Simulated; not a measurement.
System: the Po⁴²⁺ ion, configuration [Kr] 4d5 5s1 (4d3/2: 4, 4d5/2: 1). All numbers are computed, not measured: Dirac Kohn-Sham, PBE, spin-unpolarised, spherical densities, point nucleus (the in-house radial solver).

Wanted: the large and small radial components of the 5s1/2 spinor.

The spinor has κ = −1: the large component has l = 0 and 4 radial nodes (r = 0.0179, 0.0722, 0.183 and 0.391 bohr), the small one has l = 1. The small component carries 0.18 % of the norm; ⟨r⟩ = 0.596 bohr and the eigenvalue is −1471 eV.

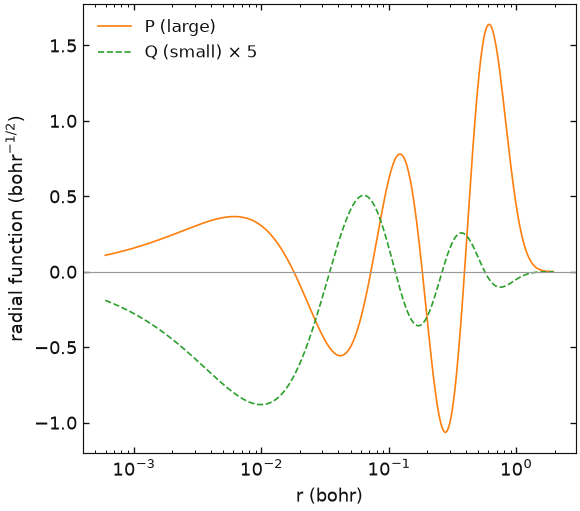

Run time: the run behind this took 0.09 s of wall time on one thread (processor not recorded).
